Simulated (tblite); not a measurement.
## Geometry relaxation, with input and output: CH₁₃NOSi₄ (part 1 of 3)

- system: CH₁₃NOSi₄
- method: GFN2-xTB geometry optimisation, gas phase (tblite 0.8.0)

It belongs to a series of runs on one base structure; here: constitutional isomer.

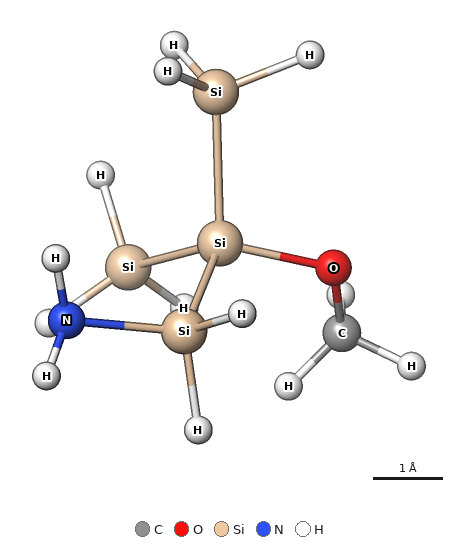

**Figure 1.** The input geometry (ball-and-stick view, seen at a tilt). Bond lengths as drawn: C–H 1.10 to 1.13 Å, C–O 1.37 Å, H–N 1.03 to 1.06 Å, H–Si 1.44 to 1.49 Å, N–Si 1.78 Å, O–Si 1.73 Å and Si–Si 2.21 to 2.24 Å.

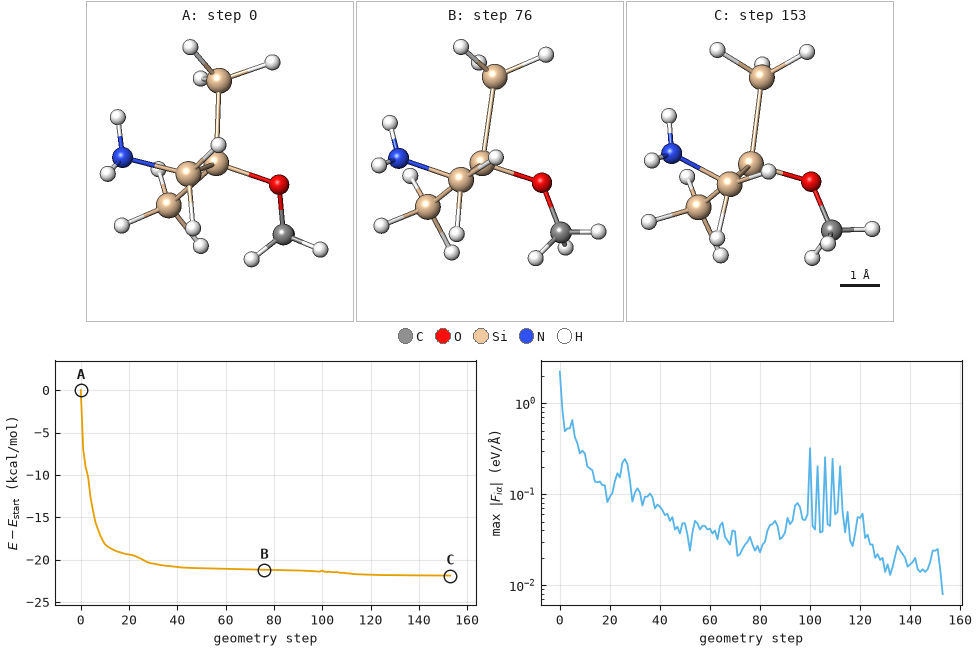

**Figure 2.** Frames of the relaxation (ball-and-stick view, seen at a tilt) above the curves, on which the letters mark them (steps are counted from 0).

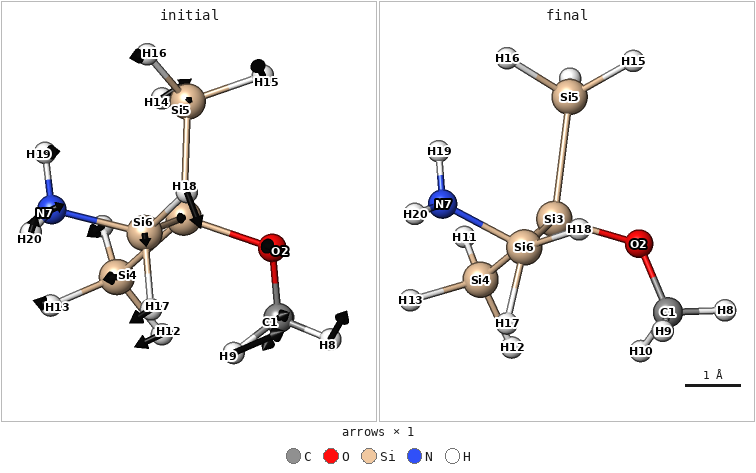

**Figure 3.** Before (left) and after (right) the relaxation, at one scale (ball-and-stick view, seen at a tilt). The black arrows give the displacements, at true length. The energy falls by 21.9 kcal/mol in 153 geometry steps. Largest force component: 2.2 eV/Å at the start, 0.008 eV/Å at the end. The largest move after the best rigid fit is that of H9, 1.38 Å. By element the largest moves are H 1.38 Å, O 0.43 Å, Si 0.33 Å, C 0.31 Å, N 0.26 Å. Among the contacts that change: Si3–Si6 2.205 → 2.334 Å, Si3–Si4 2.238 → 2.350 Å, Si3–Si5 2.243 → 2.325 Å, O2–Si3 1.733 → 1.655 Å. Among the angles that change: C1–O2–Si3 113.2° → 127.1°, Si3–Si6–N7 113.1° → 103.2°, O2–Si3–Si5 105.9° → 97.0°. (Atoms are counted from 1 in the order of the input.)

The input and output of the run follow.

### The input
```
{"job": {"kind": "relax", "xc": "GFN2-xTB", "basis": "xTB"}, "charge": 0, "multiplicity": 1}
C     -1.618300     2.102700     0.252000
O     -0.927300     1.299100     1.113200
Si    -0.176500    -0.052600     0.330300
Si    -1.330900    -0.641400    -1.494400
Si    -0.313200    -1.755500     1.783000
Si     1.893000     0.552000    -0.133900
N      2.797400    -0.687800    -1.040800
H     -1.654800     3.128000     0.722400
H     -1.175300     2.182100    -0.747500
H     -2.664800     1.687700     0.189500
H     -2.044100    -1.910200    -1.172700
H     -2.412600     0.344300    -1.698200
H     -0.507000    -0.785800    -2.667500
H     -1.400300    -2.652900     1.312500
H     -0.738200    -1.269600     3.107600
H      0.946500    -2.451800     1.955500
H      1.925700     1.774700    -0.969300
H      2.674200     0.899600     1.066700
H      3.102500    -1.476500    -0.403400
H      3.618800    -0.275300    -1.508100
```

The first line tells a small driver script what to run in tblite; the rest is the geometry in Å.

Launch command:
```bash
OMP_NUM_THREADS=1 python <driver script> task.json out
```

### What the program printed
```
step      E/eV     max force
  0    -616.77410    2.378
  1    -617.07639    0.917
  2    -617.16826    0.664
  3    -617.21474    0.730
  4    -617.31871    0.688
  5    -617.38729    0.747
  6    -617.44683    0.520
  7    -617.48227    0.448
  8    -617.51530    0.392
  9    -617.54120    0.394
 10    -617.56183    0.313
 11    -617.57332    0.222
 12    -617.58059    0.209
 13    -617.58748    0.209
 14    -617.59403    0.182
 15    -617.59889    0.189
 16    -617.60261    0.157
 17    -617.60641    0.144
 18    -617.61009    0.161
 19    -617.61291    0.115
 20    -617.61496    0.113
 21    -617.61708    0.106
 22    -617.62033    0.166
 23    -617.62513    0.204
 24    -617.63083    0.212
 25    -617.63665    0.273
 26    -617.64339    0.274
 27    -617.65053    0.254
 28    -617.65587    0.177
 29    -617.65915    0.115
 30    -617.66132    0.120
 31    -617.66339    0.132
 32    -617.66592    0.124
 33    -617.66846    0.108
 34    -617.67041    0.125
 35    -617.67186    0.096
 36    -617.67309    0.108
 37    -617.67422    0.098
 38    -617.67570    0.089
 39    -617.67704    0.101
 40    -617.67878    0.098
 41    -617.68022    0.078
 42    -617.68125    0.061
 43    -617.68190    0.066
 44    -617.68252    0.062
 45    -617.68313    0.060
 46    -617.68363    0.044
 47    -617.68398    0.048
 48    -617.68430    0.046
 49    -617.68476    0.053
 50    -617.68529    0.059
 51    -617.68568    0.045
 52    -617.68592    0.031
 53    -617.68614    0.045
 54    -617.68644    0.059
 55    -617.68683    0.054
 56    -617.68723    0.047
 57    -617.68759    0.050
 58    -617.68789    0.048
 59    -617.68818    0.045
 60    -617.68848    0.046
 61    -617.68874    0.043
 62    -617.68898    0.043
 63    -617.68923    0.040
 64    -617.68956    0.055
 65    -617.68993    0.059
 66    -617.69026    0.038
 67    -617.69052    0.038
 68    -617.69078    0.030
 69    -617.69111    0.050
 70    -617.69144    0.047
 71    -617.69171    0.028
 72    -617.69187    0.024
 73    -617.69201    0.028
 74    -617.69220    0.033
 75    -617.69246    0.039
 76    -617.69275    0.047
 77    -617.69301    0.041
 78    -617.69323    0.027
 79    -617.69342    0.027
 80    -617.69358    0.028
 81    -617.69375    0.040
 82    -617.69395    0.043
 83    -617.69419    0.049
 84    -617.69449    0.052
 85    -617.69482    0.052
 86    -617.69515    0.055
 87    -617.69550    0.048
 88    -617.69586    0.043
 89    -617.69626    0.040
 90    -617.69659    0.044
 91    -617.69690    0.062
 92    -617.69723    0.050
 93    -617.69783    0.059
 94    -617.69840    0.080
 95    -617.69900    0.085
 96    -617.69960    0.078
 97    -617.70039    0.061
 98    -617.70140    0.068
 99    -617.70236    0.077
100    -617.69656    0.368
101    -617.70315    0.060
102    -617.70353    0.053
103    -617.70310    0.243
104    -617.70501    0.047
105    -617.70564    0.043
106    -617.70439    0.281
107    -617.70758    0.050
108    -617.70839    0.046
109    -617.70834    0.278
110    -617.71070    0.071
111    -617.71157    0.073
112    -617.71270    0.246
113    -617.71491    0.068
114    -617.71560    0.041
115    -617.71618    0.073
116    -617.71646    0.033
117    -617.71670    0.030
118    -617.71731    0.044
119    -617.71778    0.058
120    -617.71839    0.061
121    -617.71885    0.068
122    -617.71923    0.042
123    -617.71942    0.042
124    -617.71960    0.033
125    -617.71977    0.034
126    -617.71993    0.024
127    -617.72007    0.024
128    -617.72020    0.027
129    -617.72030    0.026
130    -617.72039    0.019
131    -617.72049    0.022
132    -617.72059    0.016
133    -617.72070    0.016
134    -617.72083    0.024
135    -617.72098    0.027
136    -617.72113    0.024
137    -617.72126    0.030
138    -617.72135    0.026
139    -617.72141    0.021
140    -617.72148    0.019
141    -617.72157    0.020
142    -617.72165    0.025
143    -617.72172    0.023
144    -617.72178    0.015
145    -617.72182    0.018
146    -617.72187    0.016
147    -617.72193    0.020
148    -617.72202    0.022
149    -617.72213    0.025
150    -617.72222    0.028
151    -617.72230    0.029
152    -617.72237    0.017
153    -617.72241    0.009
```

### Trajectory as extended XYZ (Å, eV, eV/Å), 24 of the 154 frames kept, from step=0 to step=153
```
20
Properties=species:S:1:pos:R:3:forces:R:3 step=0 energy=-616.77410
C    -1.6183    2.1027    0.2520   -1.3860   1.2840   0.6590
O    -0.9273    1.2991    1.1132    1.2990  -1.7510  -0.7600
Si   -0.1765   -0.0526    0.3303   -0.9300   0.8830   1.3510
Si   -1.3309   -0.6414   -1.4944   -1.3770  -0.3820  -0.4130
Si   -0.3132   -1.7555    1.7830   -0.8790  -0.3160   1.0410
Si    1.8930    0.5520   -0.1339    2.2230   0.4470  -0.7150
N     2.7974   -0.6878   -1.0408    0.3120  -0.0420   1.1720
H    -1.6548    3.1280    0.7224   -0.1170  -0.7670  -0.5470
H    -1.1753    2.1821   -0.7475   -0.1390   0.0780   0.1870
H    -2.6648    1.6877    0.1895    0.7060   0.6890  -0.2460
H    -2.0441   -1.9102   -1.1727    0.1580   0.2100  -0.3410
H    -2.4126    0.3443   -1.6982    0.0790  -0.2660  -0.3780
H    -0.5070   -0.7858   -2.6675    0.0630  -0.0740  -0.4170
H    -1.4003   -2.6529    1.3125    0.3780  -0.0650   0.2220
H    -0.7382   -1.2696    3.1076    0.0890  -0.2690  -0.0260
H     0.9465   -2.4518    1.9555    0.1430  -0.2550  -0.0150
H     1.9257    1.7747   -0.9693    0.1870  -0.1340  -0.0280
H     2.6742    0.8996    1.0667    0.0620   0.1210   0.0510
H     3.1025   -1.4765   -0.4034   -0.3070   1.2540  -1.2430
H     3.6188   -0.2753   -1.5081   -0.5650  -0.6450   0.4450
20
Properties=species:S:1:pos:R:3:forces:R:3 step=7 energy=-617.48227
C    -1.6417    2.1443    0.2887   -0.0320   0.0760  -0.1590
O    -0.8774    1.2338    1.0144   -0.2030   0.0380  -0.0140
Si   -0.1144   -0.0985    0.3485   -0.3640   0.2600  -0.0310
Si   -1.4036   -0.6674   -1.5213   -0.0450  -0.0760  -0.0270
Si   -0.3768   -1.7766    1.9199   -0.0260   0.1260  -0.0810
Si    2.0189    0.6646   -0.1012    0.1720  -0.2580  -0.1690
N     2.8127   -0.6089   -0.9855    0.1930  -0.0280   0.0520
H    -1.6711    3.1297    0.7631    0.2030  -0.2040   0.2000
H    -1.2343    2.2605   -0.7152    0.0880   0.1660  -0.1310
H    -2.6757    1.8047    0.1663    0.0380  -0.1310   0.1960
H    -2.0791   -1.9584   -1.2840   -0.0010   0.1190  -0.1420
H    -2.4721    0.3024   -1.8592    0.1300  -0.2210  -0.0300
H    -0.5761   -0.8015   -2.7218   -0.0790  -0.0270  -0.0740
H    -1.3508   -2.7481    1.3890    0.0330   0.0070   0.2490
H    -0.7631   -1.3435    3.2688    0.0360  -0.2210  -0.0690
H     0.9014   -2.4986    1.9605   -0.0330  -0.0450   0.1610
H     2.0349    1.8050   -1.0382    0.1700  -0.0370   0.1310
H     2.7638    0.9915    1.1315    0.0720   0.2170  -0.0680
H     3.0745   -1.4509   -0.4942   -0.2960   0.0020   0.1190
H     3.6250   -0.3732   -1.5333   -0.0550   0.2350  -0.1110
20
Properties=species:S:1:pos:R:3:forces:R:3 step=13 energy=-617.58748
C    -1.6471    2.1671    0.2794   -0.0300   0.0410   0.0840
O    -0.9113    1.2279    0.9813    0.0950  -0.1230   0.1400
Si   -0.1308   -0.0813    0.3331    0.0250  -0.1110  -0.1170
Si   -1.4115   -0.6926   -1.5471    0.0950   0.0050  -0.0440
Si   -0.3868   -1.7563    1.9368    0.0750   0.0250  -0.0740
Si    2.0521    0.6706   -0.0927   -0.1840  -0.0160   0.0230
N     2.8439   -0.5866   -0.9706   -0.0790  -0.0690  -0.0390
H    -1.6293    3.1054    0.8287    0.0010   0.1190   0.0710
H    -1.2460    2.3313   -0.7209    0.0350   0.0520  -0.0730
H    -2.6788    1.8247    0.1903   -0.1220   0.0420  -0.0400
H    -2.1043   -1.9699   -1.3575   -0.0240  -0.0650  -0.0100
H    -2.4792    0.2464   -1.9274   -0.0050   0.0040   0.0320
H    -0.6149   -0.8181   -2.7665    0.0580  -0.0410  -0.0730
H    -1.3365   -2.7791    1.4848   -0.1100   0.0010   0.0360
H    -0.7631   -1.4261    3.3118    0.0100   0.0020   0.0040
H     0.8709   -2.5122    2.0082    0.0700   0.0510   0.0620
H     2.1254    1.8041   -1.0247    0.0460   0.0700  -0.0060
H     2.8035    1.0790    1.1144    0.0060   0.0640  -0.0100
H     3.0121   -1.4602   -0.5022    0.0150  -0.0570  -0.0270
H     3.6266   -0.3634   -1.5621    0.0220   0.0050   0.0620
20
Properties=species:S:1:pos:R:3:forces:R:3 step=20 energy=-617.61496
C    -1.6457    2.1793    0.3043   -0.0050   0.0060   0.0000
O    -0.9219    1.2018    0.9763   -0.0510  -0.0460  -0.0110
Si   -0.1461   -0.1005    0.2982    0.0940   0.0180   0.0610
Si   -1.3969   -0.7188   -1.5925    0.0440   0.0020   0.0080
Si   -0.3763   -1.7623    1.9304    0.0130   0.0270  -0.0020
Si    2.0347    0.6725   -0.1017   -0.0540   0.0090   0.0090
N     2.8121   -0.6032   -0.9794    0.0020   0.0360   0.0120
H    -1.6157    3.1096    0.8729    0.0460  -0.0270   0.0690
H    -1.2434    2.3649   -0.6948    0.0370   0.0300  -0.0010
H    -2.6877    1.8652    0.1978   -0.0170   0.0030   0.0240
H    -2.1047   -1.9876   -1.3897    0.0130  -0.0670  -0.0360
H    -2.4697    0.2285   -1.9291   -0.0010   0.0320  -0.0350
H    -0.5987   -0.8458   -2.8136   -0.0010  -0.0260  -0.0200
H    -1.3689   -2.7728    1.5304    0.0410  -0.0030  -0.0100
H    -0.7504   -1.4376    3.3092    0.0200   0.0780  -0.0010
H     0.8989   -2.4907    2.0470   -0.0400   0.0240  -0.0330
H     2.1635    1.8227   -1.0176   -0.0330  -0.0420  -0.0210
H     2.7979    1.1231    1.0912   -0.0590  -0.0590  -0.0350
H     2.9912   -1.4808   -0.5184   -0.0700   0.0210   0.0130
H     3.6226   -0.3568   -1.5238    0.0220  -0.0160   0.0080
```

The GFN2-xTB geometry optimisation behind this (20 atoms in its input) took 2.8 s on one thread of Intel Xeon at 2.7 GHz, with a peak memory of 0.18 GiB. The host was shared with other jobs, which can slow a run.
